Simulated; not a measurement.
# MoSi₂N₄ and WSi₂N₄: how the bands change down the column

MoSi₂N₄ and WSi₂N₄ in single layers of one structure, both from a PBE calculation by the program. They differ in one element alone, Mo and W, which stand in one column of the periodic table. Each panel has its zero at its own valence-band top.

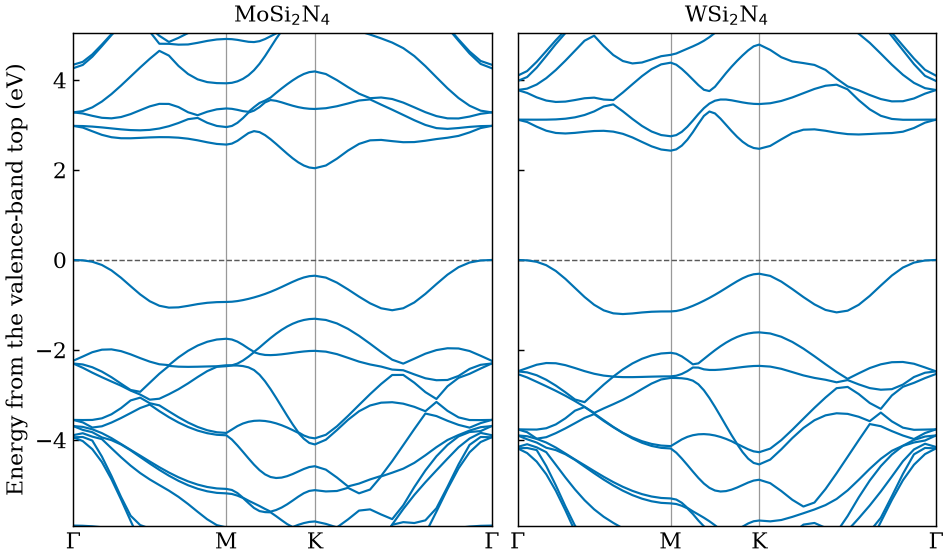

```
compound  a (Å)  gap on the path (eV)      kind  valence top  conduction bottom
 MoSi₂N₄   2.89                  2.04  indirect            Γ                  K
  WSi₂N₄   2.89                  2.43  indirect            Γ                  M
```

From MoSi₂N₄ to WSi₂N₄ the gap rises, from 2.04 to 2.43 eV. Both gaps are indirect on this path. Spin–orbit coupling is left out, which matters most for the heaviest of them.

Run times and hardware (SCF, bands and DOS, PBE-D3(BJ), 7 atoms, k-mesh 18×18×1, cutoff 420 eV), on shared hosts:

| formula | hardware | wall time |
| --- | --- | --- |
| Si2MoN4 | 4 threads of Arm Neoverse V2 | 21 s |
| Si2WN4 | 2 threads of Arm Neoverse V2 | 21 s |
